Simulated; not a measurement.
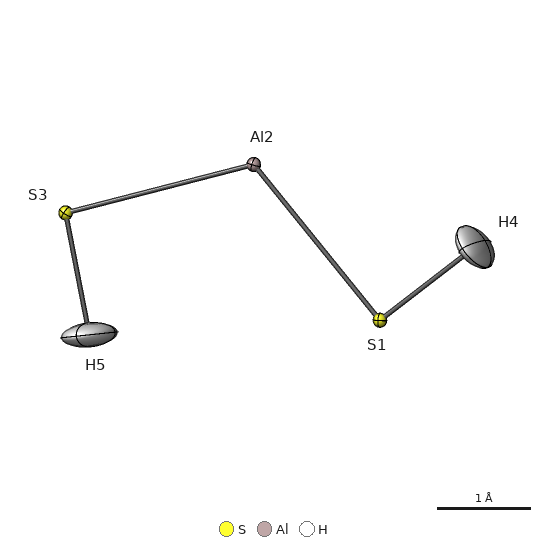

Displacement ellipsoids at the 50 % level, from the internal vibrations of the free molecule (harmonic, no overall translation or rotation; no half-axis is drawn under 0.075 Å). The species is neutral and a spin doublet. Vibrations computed with UKS PBE0-D4/def2-TZVP. Temperature: 100 K.

### Which atom has the largest mean-square displacement?

H5, with U_eq = 0.0461 Å².

### Does H5 move more along its bond or across it?

Across it: the root-mean-square amplitude is 0.085 Å along the bond and up to 0.310 Å across, since bending and torsion are softer than stretching.

List U_eq and the three principal root-mean-square amplitudes for each kind of atom.

| atom | U_eq (Å²) | rms amplitudes (Å) |
| --- | --- | --- |
| S1 | 0.00088 | 0.011, 0.018, 0.047 |
| Al2 | 0.0011 | 0.013, 0.027, 0.049 |
| S3 | 0.00084 | 0.012, 0.019, 0.045 |
| H4 | 0.0410 | 0.085, 0.168, 0.296 |
| H5 | 0.0461 | 0.083, 0.189, 0.310 |

Run time: the PBE0-D4/def2-TZVP vibrational analysis behind this (5 atoms in its input) took 79 s of wall time on 2 threads (processor not recorded). The command was `dft run in.yaml --threads 2 --pin off --events-out ev --progress --plain --max-ram 32768MiB --backend cpu`. The program was a development build.
